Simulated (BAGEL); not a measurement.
**GePH3F (SMILES [F][GeH2][PH]) at UHF/6-31G(d) (density fitting with qzvpp-jkfit, spherical functions)**

What is the vertical electron affinity of GePH3F at UHF/6-31G* (density fitting with qzvpp-jkfit, spherical functions)? 

The results are computed with BAGEL 1.2.2.

2 further runs of the same task are left out: 2 set aside as unsound or not needed.

## Step 1: The molecule

GePH3F: 6 atoms, total charge 0, spin state doublet. As SMILES, `[F][GeH2][PH]`. The shape comes from GFN2-xTB, which is rough for such elements, and wasn't checked as a minimum. This is one conformer, not always the lowest.

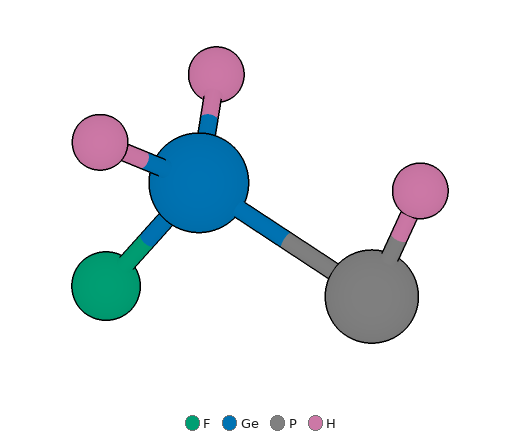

The structure, seen from a chosen angle (fluorine teal, germanium blue, phosphorus grey, hydrogen pink).

## Step 2: The energy at UHF/6-31G(d) (density fitting with qzvpp-jkfit, spherical functions)

hf.json reads:

```json
{ "bagel" : [

{
  "title" : "molecule",
  "basis" : "6-31gs.json",
  "df_basis" : "qzvpp-jkfit",
  "angstrom" : true,
  "geometry" : [
    { "atom" : "F", "xyz" : [   -1.973760,    0.463190,    0.074920 ] },
    { "atom" : "Ge", "xyz" : [   -0.310710,    0.047790,   -0.319560 ] },
    { "atom" : "P", "xyz" : [    0.826510,   -0.039430,    1.659720 ] },
    { "atom" : "H", "xyz" : [   -0.545020,   -1.231340,   -1.101890 ] },
    { "atom" : "H", "xyz" : [    0.000010,    1.154280,   -1.310490 ] },
    { "atom" : "H", "xyz" : [    2.002970,   -0.394490,    0.997300 ] }
  ]
},
{ "title" : "uhf", "nopen" : 1 },
{ "title" : "print", "file" : "orbitals.molden", "orbitals" : true }

]}
```

The basis set 6-31G* is read from a file made from the Basis Set Exchange's data (not shown).

Launch:

```bash
$ BAGEL_NUM_THREADS=1 BAGEL hf.json > hf.out
```

Standard output:

```text
* using 1 threads per process

  ===============================================================
  ===============================================================

  *** Geometry ***

  { "atom" : "F", "xyz" : [     -3.729866,      0.875302,      0.141578 ] },
  { "atom" : "Ge", "xyz" : [     -0.587157,      0.090310,     -0.603881 ] },
  { "atom" : "P", "xyz" : [      1.561878,     -0.074512,      3.136416 ] },
  { "atom" : "H", "xyz" : [     -1.029939,     -2.326895,     -2.082270 ] },
  { "atom" : "H", "xyz" : [      0.000019,      2.181273,     -2.476467 ] },
  { "atom" : "H", "xyz" : [      3.785065,     -0.745478,      1.884624 ] },

  Number of auxiliary basis functions:      525

  Since a DF basis is specified, we compute 2- and 3-index integrals:
    o Being stored without compression. Storage requirement is 0.021 GB

  Number of basis functions:       70
  Number of electrons      :       59

    * METHOD: MOLECULE                             0.24

  *** Open-shell HF ***

  === Nuclear Repulsion ===
   264.3156448803

      * DIIS with orbital gradients will be used.

  === UHF iteration (6-31gs.json) ===
      0      -2516.82608018          0.03616956           0.13
      1      -2516.92297471          0.02519998           0.13
      2      -2516.95931723          0.01636161           0.13
      3      -2516.98461624          0.00094893           0.13
      4      -2516.98494986          0.00037821           0.13
      5      -2516.98498950          0.00008455           0.13
      6      -2516.98500037          0.00002265           0.13
      7      -2516.98500385          0.00000691           0.13
      8      -2516.98500488          0.00000332           0.13
      9      -2516.98500535          0.00000177           0.13
     10      -2516.98500552          0.00000093           0.13
     11      -2516.98500556          0.00000043           0.13
     12      -2516.98500557          0.00000018           0.13
     13      -2516.98500557          0.00000011           0.13
     14      -2516.98500557          0.00000007           0.13
     15      -2516.98500557          0.00000004           0.13
     16      -2516.98500557          0.00000002           0.13
     17      -2516.98500557          0.00000001           0.13
     18      -2516.98500557          0.00000001           0.13
    * SCF iteration converged.

    * S^2 (UHF) is 0.7622

    * Permanent dipole moment:
           (   -1.200183,     0.308793,     0.340556) a.u.

    * METHOD: UHF                                  2.66

    * METHOD: PRINT                                0.01

  ===============================================================
```

It took 3.3 s on 1 thread of Arm Neoverse V2, shared host; peak memory 0.11 GiB.

## Step 3: The singlet anion at the same level

input.json reads:

```json
{ "bagel": [

{
  "title": "molecule",
  "basis": "6-31gs.json",
  "df_basis": "qzvpp-jkfit",
  "angstrom": true,
  "geometry": [
    { "atom": "F", "xyz": [   -1.973760,    0.463190,    0.074920 ] },
    { "atom": "Ge", "xyz": [   -0.310710,    0.047790,   -0.319560 ] },
    { "atom": "P", "xyz": [    0.826510,   -0.039430,    1.659720 ] },
    { "atom": "H", "xyz": [   -0.545020,   -1.231340,   -1.101890 ] },
    { "atom": "H", "xyz": [    0.000010,    1.154280,   -1.310490 ] },
    { "atom": "H", "xyz": [    2.002970,   -0.394490,    0.997300 ] }
  ]
},
{ "title": "hf", "charge": -1 },
{ "title": "print", "file": "orbitals.molden", "orbitals": true }

]}
```

The basis set 6-31G* is read from a file made from the Basis Set Exchange's data (not shown).

Launch:

```bash
$ BAGEL_NUM_THREADS=1 BAGEL input.json > input.out
```

Standard output:

```text
* using 1 threads per process

  ===============================================================
  ===============================================================

  *** Geometry ***

  { "atom" : "F", "xyz" : [     -3.729866,      0.875302,      0.141578 ] },
  { "atom" : "Ge", "xyz" : [     -0.587157,      0.090310,     -0.603881 ] },
  { "atom" : "P", "xyz" : [      1.561878,     -0.074512,      3.136416 ] },
  { "atom" : "H", "xyz" : [     -1.029939,     -2.326895,     -2.082270 ] },
  { "atom" : "H", "xyz" : [      0.000019,      2.181273,     -2.476467 ] },
  { "atom" : "H", "xyz" : [      3.785065,     -0.745478,      1.884624 ] },

  Number of auxiliary basis functions:      525

  Since a DF basis is specified, we compute 2- and 3-index integrals:
    o Being stored without compression. Storage requirement is 0.021 GB

  Number of basis functions:       70
  Number of electrons      :       59

    * METHOD: MOLECULE                             0.24

  *** RHF ***

  === Nuclear Repulsion ===
   264.3156448803

      * DIIS with orbital gradients will be used.

  === RHF iteration (6-31gs.json) ===
      0      -2516.85010730          0.01792097           0.07
      1      -2516.95542311          0.01184808           0.06
      2      -2517.00996648          0.00120053           0.06
      3      -2517.01108591          0.00039245           0.06
      4      -2517.01120946          0.00008917           0.06
      5      -2517.01121826          0.00003468           0.06
      6      -2517.01121930          0.00001177           0.06
      7      -2517.01121950          0.00000198           0.06
      8      -2517.01121951          0.00000065           0.06
      9      -2517.01121951          0.00000027           0.06
     10      -2517.01121951          0.00000009           0.06
     11      -2517.01121951          0.00000003           0.06
     12      -2517.01121951          0.00000001           0.06
    * SCF iteration converged.

    * Permanent dipole moment:
           (    0.320797,     0.096568,     1.893408) a.u.

    * METHOD: HF                                   1.02

    * METHOD: PRINT                                0.01

  ===============================================================
```

Run time: 1.4 s. Hardware: 1 thread of Arm Neoverse V2, shared host; peak memory 0.11 GiB.

## Step 4: What came out

At UHF/6-31G* (density fitting with qzvpp-jkfit, spherical functions):

| quantity | value |
| --- | --- |
| doublet GePH3F: total energy | -2516.98501 Eh |
| doublet GePH3F: dipole moment | 3.27 D |
| doublet GePH3F: ⟨S²⟩ | 0.762 |
| singlet anion: total energy | -2517.01122 Eh |
| singlet anion: HOMO energy | -1.83 eV |
| singlet anion: LUMO energy | 7.74 eV |
| singlet anion: HOMO–LUMO gap (to an unbound level, set by the basis) | 9.58 eV |
| vertical electron affinity (to the singlet anion) | 0.713 eV |

**Reading.** At fixed nuclei the extra electron is bound by 0.71 eV (68.8 kJ/mol). The basis has no diffuse functions, so the error can be as large as this value.
